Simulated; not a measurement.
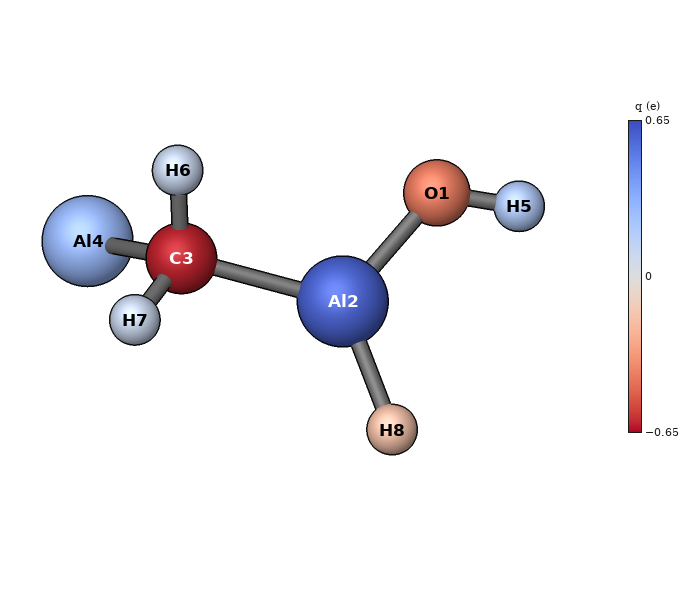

Atoms are coloured by their Mulliken charges. Computed geometry: PBE-D4/def2-SVP optimisation. No frequency run is at hand to confirm it as a minimum. Properties computed with RKS PBE-D4/def2-SVP.

List the Mulliken charges.

```
atom  value (e)
  O1      −0.41
 Al2       0.57
  C3      −0.61
 Al4       0.27
  H5       0.18
  H6       0.09
  H7       0.08
  H8      −0.16
```

Mulliken values depend strongly on the basis set and can even reverse the polarity of a bond.

Cost: the run behind this (8 atoms in its input) took 28 s (wall time) on 2 threads of Arm Neoverse V2. The host was shared with other jobs. The program was a development build.
